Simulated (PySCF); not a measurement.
**NMR shielding calculation, with input and output: C$_{7}$H$_{20}$Si$_{2}$**

The run: NMR shielding calculation of C$_{7}$H$_{20}$Si$_{2}$. Method and program: GIAO PBE0/pcSseg-1 NMR shielding, non-relativistic, gas phase (PySCF 2.14.0).

The geometry comes from this level: GFN2-xTB. Figures and captions count atoms from 1; the log counts them from 0 in places.

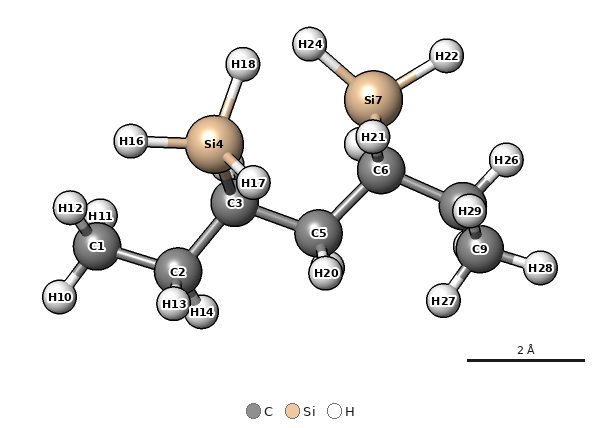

*The structure (ball-and-stick view, seen at a tilt; atoms are numbered from 1 in the order of the input).*

Bond lengths as drawn: C–C 1.52 to 1.53 Å, C–H 1.09 to 1.10 Å, C–Si 1.91 Å and H–Si 1.46 to 1.47 Å.

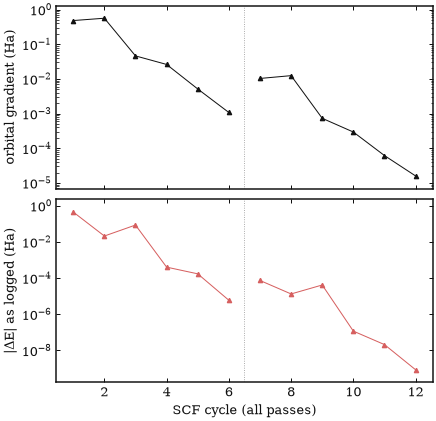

*Convergence of the self-consistent field: orbital gradient and size of the energy change against the SCF cycle. The dotted line marks the change from a coarse to the final integration grid.*

The first 6 cycles use a coarse grid, the final grid takes over at cycle 7, and the field converges after 12 cycles in all.

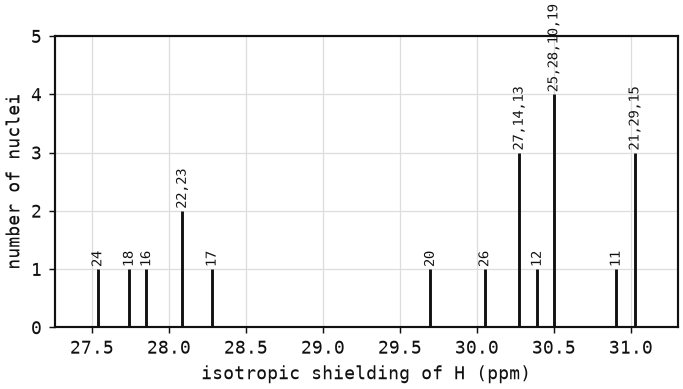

*Isotropic shieldings of the hydrogen nuclei in this fixed geometry, labelled by atom number; shielding grows to the right, so chemical shift grows to the left.*

The least shielded is H24 (27.5 ppm), the most shielded H15 (31.0 ppm).

These pictures come from the run below.

### The input
```
{"job": {"xc": "PBE0", "basis": "pcSseg-1", "kind": "nmr", "pop": false}, "charge": 0, "multiplicity": 1}
C      3.466896    -0.318414    -1.447979
C      2.025238     0.126105    -1.655669
C      1.159117    -0.033502    -0.398737
Si     1.525553     1.314657     0.903928
C     -0.319196    -0.029508    -0.798895
C     -1.290113    -0.284799     0.355306
Si    -0.985329    -1.979001     1.185773
C     -2.744969    -0.179668    -0.121648
C     -3.159960     1.232886    -0.523868
H      4.033970    -0.211007    -2.370682
H      3.500969    -1.363669    -1.146200
H      3.953396     0.274060    -0.677739
H      2.007914     1.167527    -1.988002
H      1.594743    -0.476510    -2.462490
H      1.385349    -1.017720     0.027426
H      2.943816     1.679585     0.909798
H      0.753118     2.516524     0.573214
H      1.172432     0.846723     2.245968
H     -0.485442    -0.796561    -1.564430
H     -0.540377     0.936554    -1.261827
H     -1.138273     0.500272     1.105685
H     -2.156565    -2.331710     1.992650
H     -0.791973    -3.001579     0.153886
H      0.184256    -1.941317     2.065763
H     -2.897111    -0.855191    -0.967446
H     -3.407984    -0.509922     0.682045
H     -2.622966     1.570125    -1.406738
H     -4.224442     1.261671    -0.748435
H     -2.961975     1.931340     0.287213
```

The first line tells a small driver script what to run in PySCF; the rest is the geometry in Å.

Command:
```bash
OMP_NUM_THREADS=1 python <driver script> task.json out
```

### Output
```
coarse grid: 23256 points
cycle   1  E = -856.9833271757  dE =  4.469e-01  |g| = 4.829e-01  |ddm| = 4.567e+00
cycle   2  E = -856.9622543862  dE =  2.107e-02  |g| = 5.635e-01  |ddm| = 1.006e+00
cycle   3  E = -857.0475456207  dE = -8.529e-02  |g| = 4.618e-02  |ddm| = 6.009e-01
cycle   4  E = -857.0479469687  dE = -4.013e-04  |g| = 2.617e-02  |ddm| = 8.134e-02
cycle   5  E = -857.0481180556  dE = -1.711e-04  |g| = 5.135e-03  |ddm| = 2.958e-02
cycle   6  E = -857.0481239737  dE = -5.918e-06  |g| = 1.076e-03  |ddm| = 5.546e-03
final grid: 209752 points
cycle   7  E = -857.1037841751  dE = -7.341e-05  |g| = 1.032e-02  |ddm| = 4.332e-02
cycle   8  E = -857.1037709689  dE =  1.321e-05  |g| = 1.244e-02  |ddm| = 2.155e-02
cycle   9  E = -857.1038123236  dE = -4.135e-05  |g| = 7.317e-04  |ddm| = 1.242e-02
cycle  10  E = -857.1038124398  dE = -1.162e-07  |g| = 2.941e-04  |ddm| = 1.164e-03
cycle  11  E = -857.1038124608  dE = -2.093e-08  |g| = 6.162e-05  |ddm| = 2.976e-04
cycle  12  E = -857.1038124616  dE = -8.490e-10  |g| = 1.592e-05  |ddm| = 7.940e-05
converged SCF energy = -857.1038124616

GIAO shielding tensors (ppm)
atom      isotropic    diamagn.    paramagn.     s11        s22        s33       span
  0 C      170.195     245.368     -75.173    155.479    167.518    187.587     32.108
  1 C      154.466     247.053     -92.588    135.731    154.062    173.604     37.873
  2 C      159.007     255.035     -96.028    139.622    157.638    179.761     40.139
  3 Si     418.653     883.252    -464.599    378.275    407.580    470.104     91.830
  4 C      143.437     252.361    -108.925    116.626    152.200    161.485     44.860
  5 C      160.275     253.754     -93.479    149.408    157.123    174.293     24.884
  6 Si     409.940     882.659    -472.718    362.169    396.272    471.379    109.210
  7 C      156.295     247.155     -90.860    144.412    152.094    172.380     27.968
  8 C      170.562     246.534     -75.973    151.099    173.588    186.997     35.898
  9 H       30.509      26.338       4.171     25.563     27.307     38.657     13.094
 10 H       30.903      29.543       1.359     26.402     29.506     36.800     10.398
 11 H       30.391      29.685       0.706     25.055     30.465     35.652     10.597
 12 H       30.323      32.317      -1.994     26.070     29.733     35.165      9.094
 13 H       30.273      32.655      -2.382     24.659     31.038     35.122     10.463
 14 H       31.041      37.304      -6.263     25.632     32.638     34.853      9.222
 15 H       27.854      31.707      -3.853     23.468     26.988     33.105      9.637
 16 H       28.279      32.177      -3.898     24.564     27.264     33.009      8.446
 17 H       27.741      31.961      -4.220     23.747     26.865     32.612      8.865
 18 H       30.516      36.771      -6.254     26.212     31.097     34.239      8.027
 19 H       29.696      37.058      -7.362     24.228     31.269     33.592      9.364
 20 H       30.994      36.533      -5.539     26.897     31.649     34.437      7.540
 21 H       28.079      31.159      -3.080     24.412     26.059     33.766      9.354
 22 H       28.092      31.618      -3.526     24.850     26.487     32.940      8.090
 23 H       27.537      31.663      -4.126     23.253     27.216     32.141      8.888
 24 H       30.480      31.947      -1.467     26.011     30.102     35.327      9.317
 25 H       30.049      31.194      -1.145     23.345     30.484     36.319     12.973
 26 H       30.224      31.208      -0.983     24.919     30.687     35.066     10.147
 27 H       30.487      26.988       3.499     25.482     27.493     38.487     13.006
 28 H       31.040      30.399       0.641     26.743     29.541     36.836     10.094
```

### Key numbers

- outcome: converged
- total energy: −857.103812 hartree
- HOMO: −8.08 eV
- LUMO: 0.79 eV
- dipole moment: 0.88 D
- isotropic shielding, C: 143.4 to 170.6 ppm
- isotropic shielding, Si: 409.9 to 418.7 ppm
- isotropic shielding, H: 27.5 to 31.0 ppm
- hardware: 1 CPU thread, shared host
- wall time: 1.8 min
- peak memory: 1.4 GiB

Hardware used: one thread of Arm Neoverse N1. The machine was shared with other jobs.
